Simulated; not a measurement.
# What other settings do to the phonons of Pb2C (model cell, started as cuprite)

Wanted: the effect of changed and faulty phonon settings on Pb2C (model cell, started as cuprite).

Main program and level: unnamed code; DFT PBEsol, scalar-relativistic, plane waves, PAW.

The structure was built from a prototype and need not be the compound's stable phase.

### Step 1. The structure

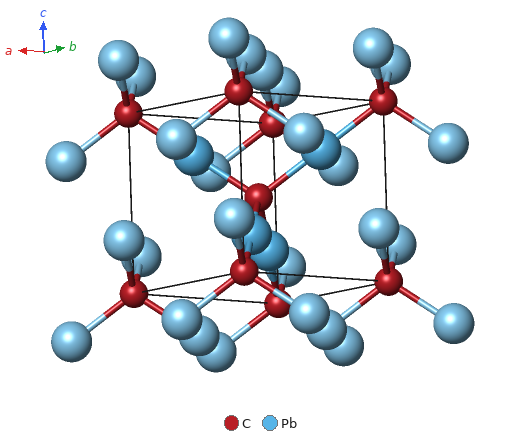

The cell as given, from a free direction (carbon red, lead blue). Some periodic images of atoms are drawn too.

### Step 2. Response at finite wavevector

The cell comes from relaxations at this level that are not shown. Stability and thermal properties need the whole zone. Linear response on a 2×2×2 q mesh gives force constants as far as a supercell of that size would.

Contents of input.yaml:

```yaml
crystal:
  lattice:
    - [5.3121165119, 0.0, 0.0]
    - [0.0, 5.3121165119, 0.0]
    - [0.0, 0.0, 5.3121165119]
  atoms:
    - { symbol: C, position: [0.0, 0.0, 0.0] }
    - { symbol: C, position: [0.5, 0.5, 0.5] }
    - { symbol: Pb, position: [0.25, 0.25, 0.25] }
    - { symbol: Pb, position: [0.75, 0.75, 0.25] }
    - { symbol: Pb, position: [0.75, 0.25, 0.75] }
    - { symbol: Pb, position: [0.25, 0.75, 0.75] }
kpoints:
  mp_grid: { grid: [6, 6, 6] }
hamiltonian:
  xc: pbesol
scf:
  occupations: { method: methfessel_paxton, width: 0.15 }
output:
  eigenvalues: true
phonons:
  method: dfpt
  qmesh: [2, 2, 2]
  temperatures: { t_max: 1000, t_step: 50 }
  qpath:
    path:
      - [[0.0, 0.0, 0.0], [0.0, 0.5, 0.0], [0.5, 0.5, 0.0], [0.0, 0.0, 0.0], [0.5, 0.5, 0.5], [0.0, 0.5, 0.0]]
      - [[0.5, 0.5, 0.5], [0.5, 0.5, 0.0]]
    npoints: 10
```

The run is started by

```bash
dft run input.yaml --threads 8 --pin off --max-ram 14336MiB --backend cpu --events-out ev --progress --plain --runs-dir out
```

Numbers of over 12 decimals in the logs are rounded to 6 here.

Log:

```text
Warning: phonons: the dynamical matrix that this run interpolates holds no multipole term above the dipole-dipole one, and a site of this crystal is no centre of inversion, so its interpolated transverse optical and acoustic branches and sound speeds can stay off near Gamma, and the density of states and the thermodynamics with them. What a run solves at a wave vector of phonons.qpoints, Gamma apart, where the deck admits one, is free of this, and under fd what a larger phonons.supercell samples
Engine: dft, aarch64-unknown-linux-gnu
Pseudopotentials: kind: paw
Pseudopotential: C, paw, valence charge 4, recommended cutoff 420 eV (normal), C.paw
Pseudopotential: Pb, paw, valence charge 14, recommended cutoff 420 eV (normal), Pb.paw
Functional definition: PBEsol
  exchange = pbesol_x
  correlation = pbesol_c
Crystal: 6 atoms, lattice volume = 149.900 Å³
Basis set: ecut = 420 eV, 2945 PW (Γ), exchange–correlation on 72×72×72 points (8 copies of the dense FFT grid, shifted against one another)
Bands: 39, of which v1, the nominal top of the filled ones, is band 32 counted from 1 (31 counted from 0)
Symmetry: 48 space group operations
k-points: 20 of 216
Non-local potential: C, projectors of the file, l = 0: 2, l = 1: 2, l = 2: 1
Non-local potential: Pb, projectors of the file, l = 0: 2, l = 1: 2, l = 2: 2, l = 3: 2
PAW form: soft (Blöchl's): semilocal exchange-correlation on the pseudo side does not see the compensation charge
PAW frozen core: C, regenerated for the run's functional, and the local potential with it (the file was generated under x = pbe(κ = 0.804, μ = 0.219515), c = pbe(β = 0.066725))
PAW frozen core: Pb, regenerated for the run's functional, and the local potential with it (the file was generated under x = pbe(κ = 0.804, μ = 0.219515), c = pbe(β = 0.066725))
PAW one-centre angular grid: C, 110 points (default); XC on 64 Gauss nodes
PAW one-centre angular grid: Pb, 590 points (default); XC on 64 Gauss nodes
Initial density: superposition of atomic densities (neutral atoms: chi_scale 0, normalization atom), corrected by the library's trained network
Initial wavefunctions: pseudopotential atomic-orbital guess
Functional: x = pbesol(κ = 0.804, μ = 0.123457), c = pbesol(β = 0.046)
SCF iter   1: F=—  HF=-47504.247954 eV  |F-HF|=—  |Δ(HF+E_count)|=         —  Δρ=1.11e-2  dr2=3.35e-1  ethr=1.77e-3  ⟨swp⟩=9.7  Hψ=3668  notcnv=0
preconditioner: auto → Resta (q_TF=auto, 2.367 Å⁻¹)  ε∞=3.7  [insulator: Δε(μ)=0.137 eV  Ē_g=14.640 eV  σ=0.150 eV  W_gap=0.59  n_scr=32 (ndim 8)  ℏωp=24.3 eV  f_vac=0.000  D(μ)=3.03/eV (n_scr^D=18)  ε∞_Penn≈3.7]
SCF iter   2: F=—  HF=-47504.187937 eV  |F-HF|=—  |Δ(HF+E_count)|=   6.00e-2  S|Δr|=    0.00e0  Δρ=3.50e-3  dr2=3.39e-2  ethr=5.24e-4  ⟨swp⟩=1.6  Hψ=979  notcnv=0
preconditioner: auto → Kerker (q_TF=auto, 2.367 Å⁻¹)  [metal: Δε(μ)=0.020 eV  Ē_g=14.636 eV  σ=0.150 eV  W_gap=0.11  n_scr=32 (ndim 8)  ℏωp=24.3 eV  f_vac=0.000  D(μ)=4.08/eV (n_scr^D=26)]
SCF iter   3: F=—  HF=-47504.182442 eV  |F-HF|=—  |Δ(HF+E_count)|=   5.50e-3  S|Δr|=    0.00e0  Δρ=6.97e-4  dr2=3.67e-4  ethr=5.30e-5  ⟨swp⟩=2.0  Hψ=919  notcnv=0
SCF iter   4: F=—  HF=-47504.182615 eV  |F-HF|=—  |Δ(HF+E_count)|=   1.73e-4  S|Δr|=    0.00e0  Δρ=2.08e-4  dr2=1.30e-4  ethr=5.73e-7  ⟨swp⟩=2.6  Hψ=1112  notcnv=0
SCF iter   5: F=—  HF=-47504.182598 eV  |F-HF|=—  |Δ(HF+E_count)|=   1.70e-5  S|Δr|=    0.00e0  Δρ=3.15e-5  dr2=1.65e-6  ethr=2.04e-7  ⟨swp⟩=2.0  Hψ=938  notcnv=0
SCF iter   6: F=—  HF=-47504.182598 eV  |F-HF|=—  |Δ(HF+E_count)|=   7.14e-7  S|Δr|=    0.00e0  Δρ=8.13e-6  dr2=1.79e-7  ethr=2.58e-9  ⟨swp⟩=2.5  Hψ=1309  notcnv=0
SCF iter   7: F=—  HF=-47504.182598 eV  |F-HF|=—  |Δ(HF+E_count)|=   1.96e-8  S|Δr|=    0.00e0  Δρ=1.82e-6  dr2=5.80e-9  ethr=2.79e-10  ⟨swp⟩=2.0  Hψ=947  notcnv=0
SCF iter   8: F=—  HF=-47504.182598 eV  |F-HF|=—  |Δ(HF+E_count)|=   1.31e-9  S|Δr|=    0.00e0  Δρ=6.50e-7  dr2=9.28e-10  ethr=9.07e-12  ⟨swp⟩=3.4  Hψ=1638  notcnv=0
SCF iter   9: F=—  HF=-47504.182598 eV  |F-HF|=—  |Δ(HF+E_count)|=  1.46e-10  S|Δr|=    0.00e0  Δρ=1.11e-7  dr2=1.83e-11  ethr=1.45e-12  ⟨swp⟩=2.0  Hψ=932  notcnv=0
SCF iter  10: F=-47504.182598 eV  HF=-47504.182598 eV  |F-HF|=0.00e0  |Δ(HF+E_count)|=  7.28e-12  S|Δr|=    0.00e0  Δρ=3.84e-8  dr2=2.29e-12  ethr=1.00e-12  ⟨swp⟩=12.8  Hψ=4506  notcnv=0
SCF 1 converged in 10 iterations: F = -47504.182598 eV  dr2 = 2.29e-12
  greatest PAW one-centre occupation: 0.979 electrons in one spin orbital (limit 2), on the Pb atom at site 5 (counted from 0), in its partial waves of l = 2
Initial density: read from a saved state, or passed on in memory by an earlier SCF of this step, an earlier step, the calling program or the single point that the run made first
iter 1 solved again at ethr=2.26e-7 eV; its pass at ethr=3.10e-3 eV (dr2=1.45e-4 eV) is discarded
SCF iter   1: F=—  HF=-47504.182598 eV  |F-HF|=—  |Δ(HF+E_count)|=         —  Δρ=2.95e-7  dr2=1.55e-10  ethr=2.26e-7  ⟨swp⟩=4.2  Hψ=6143  notcnv=0
eigensolver tolerance schedule: the retry pair's looser diagonalisation over-reported the residual by 933522.66 of it (diagonalisation noise at an unbounded share of the residual, at the tolerance the schedule requests for it); recorded, not acted on — ethr = c·dr2/N_el stays at c = 1.0e-1
preconditioner: auto → Kerker (q_TF=auto, 2.367 Å⁻¹)  [metal: Δε(μ)=0.038 eV  Ē_g=14.638 eV  σ=0.150 eV  W_gap=0.21  n_scr=32 (ndim 8)  ℏωp=24.3 eV  f_vac=0.000  D(μ)=4.43/eV (n_scr^D=26)]
SCF iter   2: F=—  HF=-47504.182598 eV  |F-HF|=—  |Δ(HF+E_count)|=   8.07e-8  S|Δr|=    0.00e0  Δρ=1.51e-7  dr2=2.96e-11  ethr=1.00e-12  ⟨swp⟩=5.0  Hψ=2597  notcnv=0
SCF iter   3: F=—  HF=-47504.182598 eV  |F-HF|=—  |Δ(HF+E_count)|=  1.46e-11  S|Δr|=    0.00e0  Δρ=1.00e-7  dr2=1.32e-11  ethr=1.00e-12  ⟨swp⟩=7.5  Hψ=2448  notcnv=0
SCF iter   4: F=-47504.182598 eV  HF=-47504.182598 eV  |F-HF|=1.46e-11  |Δ(HF+E_count)|=  7.28e-12  S|Δr|=    0.00e0  Δρ=2.63e-8  dr2=1.09e-12  ethr=1.00e-12  ⟨swp⟩=2.5  Hψ=1519  notcnv=0
SCF 2 converged in 4 iterations: F = -47504.182598 eV  dr2 = 1.09e-12
phonons: the bands overlap, so this run is a metal and interpolates without the dipole-dipole term. If the crystal is really an insulator or semiconductor, its LO-TO splitting is missing
NSCF: frozen V_eff on 20 k-points
NSCF: frozen V_eff on 68 k-points
DFPT response loops at q = (0, 0, 0) (fractional): preconditioner auto → Kerker (q_TF=auto, 2.367 Å⁻¹) (partly filled bands, converged f_vac=0.000); β = 1.00, the filter's whole step (`scf.mixing.beta` (0.50) is not read by the response loops under this deck's `scf.mixing.preconditioner`; to damp them name `kerker` or `kerker_dos`, under which they read `scf.mixing.beta`, and type it under 1.00, their step now; both keys bind the ground state too); Broyden in place of MSR1
NSCF: frozen V_eff on 224 k-points
DFPT response loops at q = (0, 0, -0.5) (fractional): mixed as the last ones told, above
NSCF: frozen V_eff on 224 k-points
DFPT response loops at q = (0, -0.5, -0.5) (fractional): mixed as the last ones told, above
NSCF: frozen V_eff on 136 k-points
DFPT response loops at q = (-0.5, -0.5, -0.5) (fractional): mixed as the last ones told, above
SCF converged after 10 iterations
Stability not checked: this state was not tested for a lower state beside it, because cold or Methfessel-Paxton smearing, or corrected tetrahedra, fill the levels in a way that the test cannot read (fill_not_monotonic; see scf.lower_state_search)
Free energy (F): -47504.182598 eV
Harris-Foulkes:  -47504.182598 eV  (|F-HF|=0.00e0)
Internal energy: -47504.173435 eV  (E = F + TS)
E sigma→0 (E₀):  -47504.180308 eV
Entropy (-TS):   -0.009163 eV (-1.527 meV/atom)
Fermi energy:    9.055357 eV
--- Per-component energies (eV) ---
  E_band       = -222.457916
  E_kinetic    = 1321.132690
  E_local      = -4666.187050  (includes V_loc(G=0)·N_el)
  E_nonlocal   = 1465.544050
  E_hartree    = 1831.174273
  E_xc         = -964.257084
  E_vxc        = -640.720960  (∫ρ·V_xc dr)
  E_paw        = -41218.684579  (= ΣΔE_a)
  E_vpaw       = -1364.575349  (= ΣTr[D̂ρ^β])
  E_aug_tail   = 0.000177  (compensation charges beyond the density's cutoff)
  E_ewald      = -5273.186580
  E_core_change = 0.290667  (= ΣΔE_core)
  E_smearing   = -0.009163  (= −TS)
  E_closure    = 0.000000  (closes the sum)
  Σ components = -47504.182598   (vs F -47504.182598, Δ=0.00e0)
--- Band table (eV; the first three rows and the last of 20) ---
  k-point 0: bands = [... 28 lower, 5.6044, 6.4786, 6.4786, 10.4548, 10.4548, 10.4548, 10.8743, 10.8743, ... 3 higher]
  k-point 1: bands = [... 28 lower, 6.4486, 6.6575, 6.9642, 9.8998, 9.8998, 10.2469, 10.2534, 11.2753, ... 3 higher]
  k-point 2: bands = [... 28 lower, 7.1825, 7.6105, 8.2036, 9.0980, 9.5106, 9.5106, 9.6376, 11.0742, ... 3 higher]
  k-point 19: bands = [... 28 lower, 6.7560, 8.7619, 8.7619, 8.7619, 10.2924, 10.2924, 10.2924, 12.5108, ... 3 higher]
--- Phonons (Γ-DFPT): 2 representative perturbations + reference (Σ response iterations 7) ---
  ASR residual: 3.105e-5 → 0.000e0 eV/Å²; symmetrization residual: 1.555e-6 eV/Å²
  ASR residual per site (eV/Å²): 2.45e-5 2.45e-5 3.10e-5 3.10e-5 3.10e-5 3.10e-5
  Γ frequencies (cm⁻¹): -101.02 -101.02 -101.02 -76.38 -76.38 -76.38 -44.56 -44.56 -44.56 -41.34 -41.34 0.00 0.00 0.00 137.79 353.23 353.23 353.23
--- Phonons (arbitrary-q DFPT): 4 irreducible q on the 2×2×2 mesh ---
  q = [0.0000, 0.0000, 0.0000] (star 1, of the zone-centre solve; hermiticity 6.70e-7, symmetrization 8.71e-13): -101.02 -101.02 -101.02 -76.38 -76.38 -76.38 -44.56 -44.56 -44.56 -41.34 -41.34 0.00 0.00 0.00 137.79 353.23 353.23 353.23
  q = [0.0000, 0.0000, -0.5000] (star 3, 4 solved perturbations in 284 linear systems a pass and spin channel, the states on 112 of 216 k-point pairs; hermiticity 7.82e-7, symmetrization 9.69e-9): -84.21 -84.21 -52.34 -52.34 -50.85 -50.85 -49.27 -49.27 29.50 29.50 61.73 61.73 95.02 95.02 308.64 308.64 407.80 407.80
  q = [0.0000, -0.5000, -0.5000] (star 3, 4 solved perturbations in 284 linear systems a pass and spin channel, the states on 112 of 216 k-point pairs; hermiticity 5.10e-7, symmetrization 4.40e-9): -278.53 -278.53 -59.00 -59.00 -45.33 -45.33 -40.52 -40.52 28.03 28.03 42.88 42.88 86.94 86.94 275.92 275.92 383.61 383.61
  q = [-0.5000, -0.5000, -0.5000] (star 1, 2 solved perturbations in 108 linear systems a pass and spin channel, the states on 68 of 216 k-point pairs; hermiticity 4.53e-7, symmetrization 6.02e-9): -92.95 -92.95 -92.95 -40.72 -40.72 -40.72 -37.37 -37.37 30.57 30.57 30.57 139.85 253.06 253.06 253.06 341.96 341.96 341.96
  sum rule: each row above includes the acoustic sum rule's correction from the zone centre's row sums; it moved no ω² by more than (0.74 cm⁻¹)²
  mesh force constants: q→R imaginary residual 3.41e-17; ASR residual 3.105e-5 → 0.000e0 eV/Å²; symmetrization residual 6.217e-15 eV/Å²
  interpolated dispersion: 62 rows × 18 modes
  density of states and harmonic sums: on the 12×12×12 q-mesh, interpolated from the force constants of a 2×2×2 supercell (no non-analytic term)
  largest difference from the sums on the solved wave vectors: F 1.77e-1 eV, S 2.32e-4 and C_V 6.76e-5 eV/K
  zero-point energy: 0.104013 eV/cell   skipped modes (ω ≤ 0): 693, of them read as no rigid motion or as one in doubt: 690 (8.098e0 modes/cell left out, lowest -278.53 cm⁻¹)   left out of the sums: 4.50e-1 of the cell's modes: C_V's classical limit lies that fraction below 3 k_B per atom; for a crystal, a wire or a layer, F and S can be off by more, and a phonons.interpolated_qmesh denser along its periods is the remedy for the sampling
```

The job ended after 89 s (8 threads of Arm Neoverse V2, shared host; peak memory 2 GiB).

Reading the cycles: dr2 is the Hartree energy of the density residual (eV), the measure of convergence; HF is the Harris–Foulkes estimate of the energy, which meets the free energy F at convergence.

This step gave:

```yaml
volume_per_atom: 24.98 Å³
gap_on_the_k_mesh: 0 eV
sum_rule_residual_before_enforcement: 3.10e-5 eV/Å²
lowest_frequency_on_the_path: -278.5 cm⁻¹
point_group: m-3m
highest_frequency_on_the_path_or_at_a_solved_wavevector: 418.3 cm⁻¹
highest_optical_mode_at_the_zone_centre_no_lo_to_term: 353.2 cm⁻¹
lowest_optical_zone_centre_mode: -101.0 cm⁻¹
lowest_mode_on_the_q_mesh_acoustic_modes_at_gamma_apart: -278.5 cm⁻¹
```

Frequencies (cm⁻¹) solved at each irreducible wavevector; negative means imaginary. Frequencies by wavevector, by row:

| q in reciprocal lattice units | star | mode 1 | mode 2 | mode 3 | mode 4 | mode 16 | mode 17 | mode 18 |
| --- | --- | --- | --- | --- | --- | --- | --- | --- |
| 0 0 0 | 1 | -101 | -101 | -101 | -76.4 | 353.2 | 353.2 | 353.2 |
| 0 0 -0.5 | 3 | -84.2 | -84.2 | -52.3 | -52.3 | 308.6 | 407.8 | 407.8 |
| 0 -0.5 -0.5 | 3 | -278.5 | -278.5 | -59 | -59 | 275.9 | 383.6 | 383.6 |
| -0.5 -0.5 -0.5 | 1 | -93 | -93 | -93 | -40.7 | 342 | 342 | 342 |

Symmetry leaves 4 wavevectors to solve. The lowest mode among them, the acoustic zeros apart, lies at q = (0, -0.5, -0.5) and is imaginary, 278.5i cm⁻¹, so the energy falls along it.

### Step 3. Test: Gaussian smearing 0.3 eV

The change under test: Gaussian smearing 0.3 eV. Smearing changes how the states near the Fermi level or the gap screen a displacement.

input.yaml: that of step 2 with these lines changed.

```diff
@@ -17,3 +17,3 @@
 scf:
-  occupations: { method: methfessel_paxton, width: 0.15 }
+  occupations: { method: gaussian, width: 0.3 }
 output:
```

Log:

```text
[...]
Crystal: 6 atoms, lattice volume = 149.900 Å³
Basis set: ecut = 420 eV, 2945 PW (Γ), exchange–correlation on 72×72×72 points (8 copies of the dense FFT grid, shifted against one another)
Bands: 39, of which v1, the nominal top of the filled ones, is band 32 counted from 1 (31 counted from 0)
Symmetry: 48 space group operations
k-points: 20 of 216
[...]
SCF iter   1: F=—  HF=-47504.313557 eV  |F-HF|=—  |Δ(HF+E_count)|=         —  Δρ=1.03e-2  dr2=2.85e-1  ethr=1.77e-3  ⟨swp⟩=8.3  Hψ=3447  notcnv=0
[...]
SCF iter  10: F=-47504.257721 eV  HF=-47504.257721 eV  |F-HF|=2.91e-11  |Δ(HF+E_count)|=  4.37e-11  Δρ=3.98e-8  dr2=3.21e-12  ethr=1.00e-12  ⟨swp⟩=11.4  Hψ=4405  notcnv=0
SCF 1 converged in 10 iterations: F = -47504.257721 eV  dr2 = 3.21e-12
[...]
SCF iter  10: F=-47504.257721 eV  HF=-47504.257721 eV  |F-HF|=7.28e-12  |Δ(HF+E_count)|=  7.28e-12  Δρ=3.41e-10  dr2=1.68e-16  ethr=1.00e-12  ⟨swp⟩=4.0  Hψ=2377  notcnv=0
SCF 2 converged in 10 iterations: F = -47504.257721 eV  dr2 = 1.68e-16
[...]
NSCF: frozen V_eff on 20 k-points
[...]
SCF converged after 10 iterations
Free energy (F): -47504.257721 eV
[...]
Internal energy: -47504.113515 eV  (E = F + TS)
E sigma→0 (E₀):  -47504.185618 eV
Entropy (-TS):   -0.144206 eV (-24.034 meV/atom)
Fermi energy:    9.076625 eV
[...]
--- Band table (eV; the first three rows and the last of 20) ---
  k-point 0: bands = [... 28 lower, 5.6175, 6.4770, 6.4770, 10.4679, 10.4679, 10.4679, 10.8725, 10.8725, ... 3 higher]
  k-point 1: bands = [... 28 lower, 6.4615, 6.6558, 6.9629, 9.9075, 9.9075, 10.2452, 10.2667, 11.2792, ... 3 higher]
  k-point 2: bands = [... 28 lower, 7.1809, 7.6235, 8.2029, 9.0964, 9.5192, 9.5192, 9.6511, 11.0763, ... 3 higher]
  k-point 19: bands = [... 28 lower, 6.7653, 8.7686, 8.7686, 8.7686, 10.3074, 10.3074, 10.3074, 12.5154, ... 3 higher]
[...]
ASR residual: 1.378e-5 → 0.000e0 eV/Å²; symmetrization residual: 1.662e-6 eV/Å²
  ASR residual per site (eV/Å²): 6.98e-7 6.98e-7 1.38e-5 1.38e-5 1.38e-5 1.38e-5
[...]
--- Phonons (arbitrary-q DFPT): 4 irreducible q on the 2×2×2 mesh ---
[...]
interpolated dispersion: 62 rows × 18 modes
[...]
```

Run time: 90 s. Hardware: 8 threads; peak memory 2 GiB.

This step gave:

| Item | Value |
| --- | --- |
| sum-rule residual before enforcement | 1.38e-5 eV/Å² |
| lowest frequency on the path | -269.7 cm⁻¹ |
| highest frequency on the path or at a solved wavevector | 415.1 cm⁻¹ |
| highest optical mode at the zone centre (no LO-TO term) | 356.6 cm⁻¹ |
| lowest optical zone-centre mode | -65.96 cm⁻¹ |
| lowest mode on the q mesh (acoustic modes at Γ apart) | -269.7 cm⁻¹ |

Frequencies (cm⁻¹) solved at each irreducible wavevector; negative means imaginary. Frequencies by wavevector, by row:

| q in reciprocal lattice units | star | mode 1 | mode 2 | mode 3 | mode 4 | mode 16 | mode 17 | mode 18 |
| --- | --- | --- | --- | --- | --- | --- | --- | --- |
| 0 0 0 | 1 | -66 | -66 | -66 | -45.2 | 356.6 | 356.6 | 356.6 |
| 0 0 -0.5 | 3 | -78.6 | -78.6 | -49 | -49 | 303.5 | 405.4 | 405.4 |
| 0 -0.5 -0.5 | 3 | -269.7 | -269.7 | -56.4 | -56.4 | 275.4 | 383 | 383 |
| -0.5 -0.5 -0.5 | 1 | -84.6 | -84.6 | -84.6 | -40.6 | 354.2 | 354.2 | 354.2 |

(Continued in part 2 of 2.)

[Logs are printed without paths, hosts, clocks, repeated set-up lines and the standing remarks that a program may print on its own settings, such as how far it seeks lower states.]

[Hosts, paths, dates, database ids (printed as entryN), source tags and the programs' standing remarks are cut or masked in the printed files.]
